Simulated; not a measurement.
## Molecular dynamics of AlNH6 (part 1 of 3)

The run: molecular dynamics of AlNH6. Method and program: RKS BLYP/6-31G*.

It belongs to a series of runs on one base structure; here: dynamics from the highest image of the converged band. Figures and captions count atoms from 1; the log counts them from 0 in places.

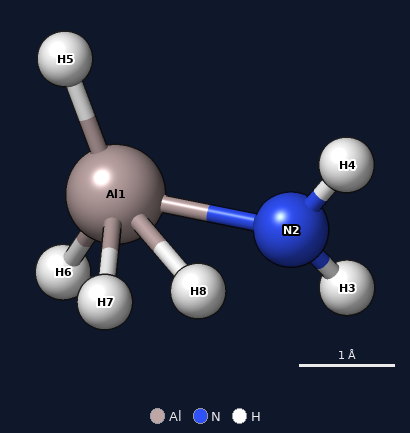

*The starting structure (ball-and-stick view, seen at a tilt; atoms are numbered from 1 in the order of the input). Sticks mark near contacts.*

Bond lengths as drawn: Al–H 1.59 to 1.84 Å, Al–N 1.93 Å and H–N 1.02 Å.

**The input**
```yaml
crystal:
  periodic: [false, false, false]
  atoms:
    - { symbol: Al, position_ang: [0.002089, 0.037102, 0.181212] }
    - { symbol: "N", position_ang: [-0.055683, 0.256947, 2.100825] }
    - { symbol: H, position_ang: [-0.869536, -0.012276, 2.66163] }
    - { symbol: H, position_ang: [0.792966, 0.214639, 2.67367] }
    - { symbol: H, position_ang: [1.453161, -0.210164, -0.429062] }
    - { symbol: H, position_ang: [-1.362312, -0.484455, -0.45732] }
    - { symbol: H, position_ang: [-0.196283, 1.856205, 0.403874] }
    - { symbol: H, position_ang: [-0.179603, 1.465199, 1.331569] }
basis:
  gaussian: { orbitals: "6-31G*" }
hamiltonian:
  xc: blyp
md:
  timestep: 0.5
  n_steps: 200
  ensemble: nve
  temperature: 100.0
  initial_velocities: maxwell_boltzmann
  seed: 7980
```

Launched with:
```bash
dft run input.yaml --threads 1 --pin off --max-ram 2048MiB --backend cpu --events-out ev --progress --plain --runs-dir out
```

**What the program printed**
```
Engine: dft, aarch64-unknown-linux-gnu
Functional definition: BLYP
  parameter beta = 0.0042
  parameter a = 0.04918
  parameter b = 0.132
  parameter c = 0.2533
  parameter d = 0.349
  exchange = b88_x(beta = beta)
  correlation = lyp_c(a = a, b = b, c = c, d = d)
536 factors; integrals over basis functions are off by at most 6.3e-4 eV
mean field evaluation 1: about -8173.9354 eV, gradient 6.3e1 eV
mean field evaluation 2: about -8143.1811 eV, gradient 1.2e2 eV
mean field evaluation 4: about -8182.0314 eV, gradient 3.3e0 eV
mean field evaluation 8: about -8182.0829 eV, gradient 7.8e-2 eV
mean field -8182.08294711 eV, -300.6860022914 hartree, gradient 2.2e-5 eV, S^2 0.000000; 0 other end points of the search recorded, 0 dependent functions left out
the calculation of the forces begins
reference -8182.08326519 eV, -300.6860139804 hartree; 13, 13 occupied and 33, 33 virtual orbitals, 536 factors
md step     0: t =     0.00 fs  T =   100.0 K  F+E_penalty+E_count = -8182.08294711 eV  E_kin = 0.077556 eV  conserved = -8182.00539111 eV  (22 SCF iters)
these checks for a lower state are left out or cut short: starts, cluster_reference, orbital_swaps, neighbouring_geometries, increment
536 factors; integrals over basis functions are off by at most 6.3e-4 eV
mean field evaluation 16: about -8182.0802 eV, gradient 5.0e-1 eV
mean field -8182.08030448 eV, -300.6859051762 hartree, gradient 2.2e-5 eV, S^2 0.000000; 0 other end points of the search recorded, 0 dependent functions left out
the calculation of the forces begins
reference -8182.08062289 eV, -300.6859168778 hartree; 13, 13 occupied and 33, 33 virtual orbitals, 536 factors
md step     1: t =     0.50 fs  T =    96.7 K  F+E_penalty+E_count = -8182.08030448 eV  E_kin = 0.074961 eV  conserved = -8182.00534307 eV  (21 SCF iters)
[... from here on the SCF iterations and repeated set-up lines of each step are left out, up to the last step ...]
md step     2: t =     1.00 fs  T =    87.5 K  F+E_penalty+E_count = -8182.07306743 eV  E_kin = 0.067888 eV  conserved = -8182.00517965 eV  (22 SCF iters)
md step     3: t =     1.50 fs  T =    75.9 K  F+E_penalty+E_count = -8182.06382606 eV  E_kin = 0.058861 eV  conserved = -8182.00496544 eV  (19 SCF iters)
md step     4: t =     2.00 fs  T =    65.9 K  F+E_penalty+E_count = -8182.05592612 eV  E_kin = 0.051129 eV  conserved = -8182.00479704 eV  (19 SCF iters)
md step     5: t =     2.50 fs  T =    60.9 K  F+E_penalty+E_count = -8182.05198310 eV  E_kin = 0.047230 eV  conserved = -8182.00475263 eV  (20 SCF iters)
md step     6: t =     3.00 fs  T =    61.7 K  F+E_penalty+E_count = -8182.05269508 eV  E_kin = 0.047850 eV  conserved = -8182.00484463 eV  (19 SCF iters)
md step     7: t =     3.50 fs  T =    66.6 K  F+E_penalty+E_count = -8182.05665127 eV  E_kin = 0.051638 eV  conserved = -8182.00501363 eV  (19 SCF iters)
md step     8: t =     4.00 fs  T =    72.3 K  F+E_penalty+E_count = -8182.06122811 eV  E_kin = 0.056060 eV  conserved = -8182.00516798 eV  (22 SCF iters)
md step     9: t =     4.50 fs  T =    75.8 K  F+E_penalty+E_count = -8182.06399213 eV  E_kin = 0.058757 eV  conserved = -8182.00523534 eV  (22 SCF iters)
md step    10: t =     5.00 fs  T =    75.6 K  F+E_penalty+E_count = -8182.06383270 eV  E_kin = 0.058640 eV  conserved = -8182.00519223 eV  (22 SCF iters)
md step    11: t =     5.50 fs  T =    72.6 K  F+E_penalty+E_count = -8182.06136119 eV  E_kin = 0.056299 eV  conserved = -8182.00506249 eV  (22 SCF iters)
md step    12: t =     6.00 fs  T =    69.2 K  F+E_penalty+E_count = -8182.05856516 eV  E_kin = 0.053665 eV  conserved = -8182.00489982 eV  (21 SCF iters)
md step    13: t =     6.50 fs  T =    68.6 K  F+E_penalty+E_count = -8182.05797660 eV  E_kin = 0.053210 eV  conserved = -8182.00476661 eV  (21 SCF iters)
md step    14: t =     7.00 fs  T =    73.5 K  F+E_penalty+E_count = -8182.06168991 eV  E_kin = 0.056975 eV  conserved = -8182.00471461 eV  (22 SCF iters)
md step    15: t =     7.50 fs  T =    84.8 K  F+E_penalty+E_count = -8182.07054635 eV  E_kin = 0.065777 eV  conserved = -8182.00476930 eV  (22 SCF iters)
md step    16: t =     8.00 fs  T =   101.6 K  F+E_penalty+E_count = -8182.08373855 eV  E_kin = 0.078817 eV  conserved = -8182.00492148 eV  (22 SCF iters)
md step    17: t =     8.50 fs  T =   121.0 K  F+E_penalty+E_count = -8182.09896813 eV  E_kin = 0.093839 eV  conserved = -8182.00512914 eV  (22 SCF iters)
md step    18: t =     9.00 fs  T =   139.0 K  F+E_penalty+E_count = -8182.11312606 eV  E_kin = 0.107798 eV  conserved = -8182.00532830 eV  (21 SCF iters)
md step    19: t =     9.50 fs  T =   152.0 K  F+E_penalty+E_count = -8182.12331781 eV  E_kin = 0.117868 eV  conserved = -8182.00544956 eV  (20 SCF iters)
md step    20: t =    10.00 fs  T =   158.0 K  F+E_penalty+E_count = -8182.12795845 eV  E_kin = 0.122520 eV  conserved = -8182.00543812 eV  (23 SCF iters)
md step    21: t =    10.50 fs  T =   157.7 K  F+E_penalty+E_count = -8182.12760376 eV  E_kin = 0.122327 eV  conserved = -8182.00527686 eV  (21 SCF iters)
md step    22: t =    11.00 fs  T =   154.9 K  F+E_penalty+E_count = -8182.12515566 eV  E_kin = 0.120150 eV  conserved = -8182.00500540 eV  (20 SCF iters)
md step    23: t =    11.50 fs  T =   155.3 K  F+E_penalty+E_count = -8182.12516936 eV  E_kin = 0.120449 eV  conserved = -8182.00472017 eV  (20 SCF iters)
md step    24: t =    12.00 fs  T =   164.7 K  F+E_penalty+E_count = -8182.13230249 eV  E_kin = 0.127760 eV  conserved = -8182.00454231 eV  (21 SCF iters)
md step    25: t =    12.50 fs  T =   186.8 K  F+E_penalty+E_count = -8182.14942992 eV  E_kin = 0.144870 eV  conserved = -8182.00456030 eV  (20 SCF iters)
md step    26: t =    13.00 fs  T =   221.2 K  F+E_penalty+E_count = -8182.17630655 eV  E_kin = 0.171530 eV  conserved = -8182.00477699 eV  (21 SCF iters)
md step    27: t =    13.50 fs  T =   263.6 K  F+E_penalty+E_count = -8182.20956019 eV  E_kin = 0.204462 eV  conserved = -8182.00509866 eV  (22 SCF iters)
md step    28: t =    14.00 fs  T =   307.9 K  F+E_penalty+E_count = -8182.24415393 eV  E_kin = 0.238773 eV  conserved = -8182.00538126 eV  (22 SCF iters)
md step    29: t =    14.50 fs  T =   348.3 K  F+E_penalty+E_count = -8182.27561121 eV  E_kin = 0.270105 eV  conserved = -8182.00550647 eV  (21 SCF iters)
md step    30: t =    15.00 fs  T =   382.2 K  F+E_penalty+E_count = -8182.30185434 eV  E_kin = 0.296416 eV  conserved = -8182.00543800 eV  (22 SCF iters)
md step    31: t =    15.50 fs  T =   410.8 K  F+E_penalty+E_count = -8182.32380488 eV  E_kin = 0.318579 eV  conserved = -8182.00522548 eV  (21 SCF iters)
md step    32: t =    16.00 fs  T =   438.0 K  F+E_penalty+E_count = -8182.34465698 eV  E_kin = 0.339689 eV  conserved = -8182.00496774 eV  (22 SCF iters)
md step    33: t =    16.50 fs  T =   468.8 K  F+E_penalty+E_count = -8182.36836093 eV  E_kin = 0.363595 eV  conserved = -8182.00476642 eV  (20 SCF iters)
md step    34: t =    17.00 fs  T =   507.2 K  F+E_penalty+E_count = -8182.39803373 eV  E_kin = 0.393341 eV  conserved = -8182.00469259 eV  (20 SCF iters)
md step    35: t =    17.50 fs  T =   554.5 K  F+E_penalty+E_count = -8182.43482626 eV  E_kin = 0.430051 eV  conserved = -8182.00477571 eV  (20 SCF iters)
md step    36: t =    18.00 fs  T =   609.2 K  F+E_penalty+E_count = -8182.47745268 eV  E_kin = 0.472445 eV  conserved = -8182.00500719 eV  (20 SCF iters)
md step    37: t =    18.50 fs  T =   666.6 K  F+E_penalty+E_count = -8182.52235850 eV  E_kin = 0.517015 eV  conserved = -8182.00534357 eV  (20 SCF iters)
md step    38: t =    19.00 fs  T =   720.5 K  F+E_penalty+E_count = -8182.56448532 eV  E_kin = 0.558787 eV  conserved = -8182.00569848 eV  (20 SCF iters)
md step    39: t =    19.50 fs  T =   764.3 K  F+E_penalty+E_count = -8182.59872189 eV  E_kin = 0.592790 eV  conserved = -8182.00593233 eV  (20 SCF iters)
md step    40: t =    20.00 fs  T =   794.6 K  F+E_penalty+E_count = -8182.62211479 eV  E_kin = 0.616237 eV  conserved = -8182.00587759 eV  (21 SCF iters)
md step    41: t =    20.50 fs  T =   813.4 K  F+E_penalty+E_count = -8182.63631379 eV  E_kin = 0.630860 eV  conserved = -8182.00545332 eV  (20 SCF iters)
md step    42: t =    21.00 fs  T =   829.9 K  F+E_penalty+E_count = -8182.64846216 eV  E_kin = 0.643624 eV  conserved = -8182.00483777 eV  (20 SCF iters)
md step    43: t =    21.50 fs  T =   855.8 K  F+E_penalty+E_count = -8182.66817689 eV  E_kin = 0.663704 eV  conserved = -8182.00447314 eV  (23 SCF iters)
md step    44: t =    22.00 fs  T =   897.7 K  F+E_penalty+E_count = -8182.70093182 eV  E_kin = 0.696225 eV  conserved = -8182.00470716 eV  (21 SCF iters)
md step    45: t =    22.50 fs  T =   951.2 K  F+E_penalty+E_count = -8182.74310449 eV  E_kin = 0.737707 eV  conserved = -8182.00539754 eV  (22 SCF iters)
md step    46: t =    23.00 fs  T =  1003.2 K  F+E_penalty+E_count = -8182.78411337 eV  E_kin = 0.778078 eV  conserved = -8182.00603561 eV  (21 SCF iters)
md step    47: t =    23.50 fs  T =  1041.4 K  F+E_penalty+E_count = -8182.81390712 eV  E_kin = 0.807674 eV  conserved = -8182.00623285 eV  (22 SCF iters)
md step    48: t =    24.00 fs  T =  1061.2 K  F+E_penalty+E_count = -8182.82895808 eV  E_kin = 0.822994 eV  conserved = -8182.00596387 eV  (22 SCF iters)
md step    49: t =    24.50 fs  T =  1067.0 K  F+E_penalty+E_count = -8182.83297146 eV  E_kin = 0.827524 eV  conserved = -8182.00544757 eV  (21 SCF iters)
md step    50: t =    25.00 fs  T =  1068.6 K  F+E_penalty+E_count = -8182.83370973 eV  E_kin = 0.828762 eV  conserved = -8182.00494767 eV  (22 SCF iters)
md step    51: t =    25.50 fs  T =  1075.6 K  F+E_penalty+E_count = -8182.83887432 eV  E_kin = 0.834211 eV  conserved = -8182.00466326 eV  (22 SCF iters)
md step    52: t =    26.00 fs  T =  1093.6 K  F+E_penalty+E_count = -8182.85287620 eV  E_kin = 0.848179 eV  conserved = -8182.00469741 eV  (22 SCF iters)
md step    53: t =    26.50 fs  T =  1121.9 K  F+E_penalty+E_count = -8182.87515056 eV  E_kin = 0.870103 eV  conserved = -8182.00504714 eV  (22 SCF iters)
md step    54: t =    27.00 fs  T =  1153.6 K  F+E_penalty+E_count = -8182.90025122 eV  E_kin = 0.894663 eV  conserved = -8182.00558793 eV  (22 SCF iters)
md step    55: t =    27.50 fs  T =  1178.3 K  F+E_penalty+E_count = -8182.91993727 eV  E_kin = 0.913869 eV  conserved = -8182.00606855 eV  (21 SCF iters)
md step    56: t =    28.00 fs  T =  1187.5 K  F+E_penalty+E_count = -8182.92718219 eV  E_kin = 0.921002 eV  conserved = -8182.00618039 eV  (22 SCF iters)
md step    57: t =    28.50 fs  T =  1179.8 K  F+E_penalty+E_count = -8182.92080547 eV  E_kin = 0.915034 eV  conserved = -8182.00577183 eV  (21 SCF iters)
md step    58: t =    29.00 fs  T =  1163.5 K  F+E_penalty+E_count = -8182.90742371 eV  E_kin = 0.902331 eV  conserved = -8182.00509310 eV  (22 SCF iters)
md step    59: t =    29.50 fs  T =  1151.1 K  F+E_penalty+E_count = -8182.89743777 eV  E_kin = 0.892748 eV  conserved = -8182.00468972 eV  (22 SCF iters)
md step    60: t =    30.00 fs  T =  1150.3 K  F+E_penalty+E_count = -8182.89701338 eV  E_kin = 0.892159 eV  conserved = -8182.00485439 eV  (22 SCF iters)
md step    61: t =    30.50 fs  T =  1158.5 K  F+E_penalty+E_count = -8182.90382031 eV  E_kin = 0.898498 eV  conserved = -8182.00532261 eV  (21 SCF iters)
md step    62: t =    31.00 fs  T =  1167.0 K  F+E_penalty+E_count = -8182.91071383 eV  E_kin = 0.905061 eV  conserved = -8182.00565238 eV  (21 SCF iters)
md step    63: t =    31.50 fs  T =  1168.9 K  F+E_penalty+E_count = -8182.91225652 eV  E_kin = 0.906586 eV  conserved = -8182.00567093 eV  (22 SCF iters)
md step    64: t =    32.00 fs  T =  1163.3 K  F+E_penalty+E_count = -8182.90765354 eV  E_kin = 0.902180 eV  conserved = -8182.00547380 eV  (22 SCF iters)
md step    65: t =    32.50 fs  T =  1153.2 K  F+E_penalty+E_count = -8182.89962221 eV  E_kin = 0.894404 eV  conserved = -8182.00521784 eV  (22 SCF iters)
md step    66: t =    33.00 fs  T =  1143.7 K  F+E_penalty+E_count = -8182.89201424 eV  E_kin = 0.886999 eV  conserved = -8182.00501517 eV  (22 SCF iters)
md step    67: t =    33.50 fs  T =  1138.5 K  F+E_penalty+E_count = -8182.88793651 eV  E_kin = 0.883000 eV  conserved = -8182.00493674 eV  (22 SCF iters)
md step    68: t =    34.00 fs  T =  1139.2 K  F+E_penalty+E_count = -8182.88853899 eV  E_kin = 0.883514 eV  conserved = -8182.00502477 eV  (21 SCF iters)
md step    69: t =    34.50 fs  T =  1143.8 K  F+E_penalty+E_count = -8182.89238167 eV  E_kin = 0.887116 eV  conserved = -8182.00526601 eV  (21 SCF iters)
md step    70: t =    35.00 fs  T =  1147.9 K  F+E_penalty+E_count = -8182.89578653 eV  E_kin = 0.890245 eV  conserved = -8182.00554181 eV  (22 SCF iters)
md step    71: t =    35.50 fs  T =  1146.5 K  F+E_penalty+E_count = -8182.89482265 eV  E_kin = 0.889194 eV  conserved = -8182.00562877 eV  (21 SCF iters)
md step    72: t =    36.00 fs  T =  1139.0 K  F+E_penalty+E_count = -8182.88867774 eV  E_kin = 0.883324 eV  conserved = -8182.00535347 eV  (22 SCF iters)
md step    73: t =    36.50 fs  T =  1130.9 K  F+E_penalty+E_count = -8182.88194314 eV  E_kin = 0.877084 eV  conserved = -8182.00485939 eV  (22 SCF iters)
md step    74: t =    37.00 fs  T =  1131.4 K  F+E_penalty+E_count = -8182.88212881 eV  E_kin = 0.877505 eV  conserved = -8182.00462402 eV  (21 SCF iters)
md step    75: t =    37.50 fs  T =  1144.6 K  F+E_penalty+E_count = -8182.89264911 eV  E_kin = 0.887682 eV  conserved = -8182.00496680 eV  (22 SCF iters)
md step    76: t =    38.00 fs  T =  1164.0 K  F+E_penalty+E_count = -8182.90835339 eV  E_kin = 0.902743 eV  conserved = -8182.00561053 eV  (22 SCF iters)
md step    77: t =    38.50 fs  T =  1177.9 K  F+E_penalty+E_count = -8182.91952951 eV  E_kin = 0.913544 eV  conserved = -8182.00598570 eV  (22 SCF iters)
md step    78: t =    39.00 fs  T =  1179.0 K  F+E_penalty+E_count = -8182.92021895 eV  E_kin = 0.914392 eV  conserved = -8182.00582684 eV  (22 SCF iters)
md step    79: t =    39.50 fs  T =  1169.6 K  F+E_penalty+E_count = -8182.91241808 eV  E_kin = 0.907111 eV  conserved = -8182.00530714 eV  (21 SCF iters)
md step    80: t =    40.00 fs  T =  1159.2 K  F+E_penalty+E_count = -8182.90378567 eV  E_kin = 0.899007 eV  conserved = -8182.00477899 eV  (22 SCF iters)
md step    81: t =    40.50 fs  T =  1157.7 K  F+E_penalty+E_count = -8182.90235994 eV  E_kin = 0.897842 eV  conserved = -8182.00451813 eV  (20 SCF iters)
md step    82: t =    41.00 fs  T =  1170.2 K  F+E_penalty+E_count = -8182.91219761 eV  E_kin = 0.907574 eV  conserved = -8182.00462398 eV  (20 SCF iters)
md step    83: t =    41.50 fs  T =  1194.8 K  F+E_penalty+E_count = -8182.93167366 eV  E_kin = 0.926638 eV  conserved = -8182.00503526 eV  (22 SCF iters)
md step    84: t =    42.00 fs  T =  1223.4 K  F+E_penalty+E_count = -8182.95436932 eV  E_kin = 0.948785 eV  conserved = -8182.00558414 eV  (22 SCF iters)
md step    85: t =    42.50 fs  T =  1245.2 K  F+E_penalty+E_count = -8182.97176934 eV  E_kin = 0.965732 eV  conserved = -8182.00603757 eV  (22 SCF iters)
md step    86: t =    43.00 fs  T =  1251.9 K  F+E_penalty+E_count = -8182.97704961 eV  E_kin = 0.970912 eV  conserved = -8182.00613739 eV  (23 SCF iters)
md step    87: t =    43.50 fs  T =  1242.2 K  F+E_penalty+E_count = -8182.96910121 eV  E_kin = 0.963378 eV  conserved = -8182.00572323 eV  (22 SCF iters)
md step    88: t =    44.00 fs  T =  1224.6 K  F+E_penalty+E_count = -8182.95470328 eV  E_kin = 0.949744 eV  conserved = -8182.00495956 eV  (22 SCF iters)
md step    89: t =    44.50 fs  T =  1213.6 K  F+E_penalty+E_count = -8182.94563116 eV  E_kin = 0.941237 eV  conserved = -8182.00439413 eV  (22 SCF iters)
md step    90: t =    45.00 fs  T =  1219.6 K  F+E_penalty+E_count = -8182.95039508 eV  E_kin = 0.945880 eV  conserved = -8182.00451534 eV  (20 SCF iters)
```

Cost: the BLYP/6-31G* dynamics run behind this (8 atoms in its input) took 3.2 min on one thread of Arm Neoverse V2, with a peak memory of 0.085 GiB. The host was shared, so the time is rough. The program was a development build.
